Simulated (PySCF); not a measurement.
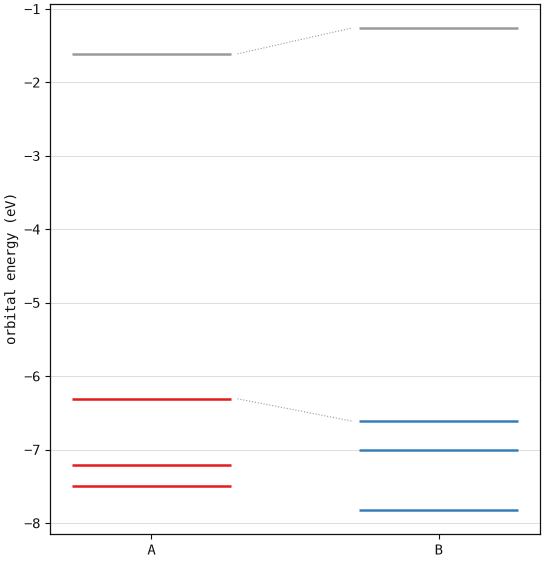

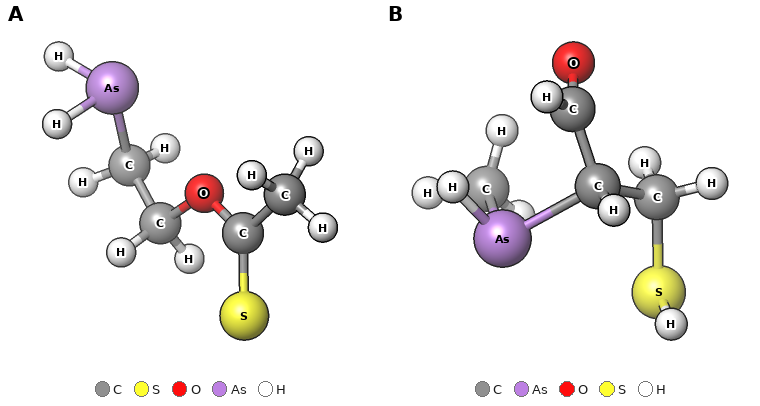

Related molecules: A is C₄H₉AsOS, SMILES CC(=S)OCC[AsH2]; B is C₄H₉AsOS, SMILES C[AsH][C@H](C=O)CS. Frontier orbital energies, B3LYP/def2-SVPD, PySCF 2.14.0, at a GFN2-xTB geometry (no frequency check); drawn are at most three filled levels and, in grey, the LUMO with any level within 0.03 eV of it; dotted lines join the HOMOs and the LUMOs.

What does the change do to the frontier levels?

Answer. From A to B the HOMO falls by 0.31 eV and the LUMO rises by 0.35 eV, so the separation goes from 4.70 to 5.35 eV.

Limits of at least one run: one conformer of a flexible molecule; the tight-binding geometry is rougher than a DFT one and adds to the error.

Of two timed runs behind this (TDDFT B3LYP/def2-SVPD; inputs of 16 atoms), the shorter took 53 s of wall time and the longer 54 s, on one thread of Arm Neoverse V1. The hosts were shared with other jobs.
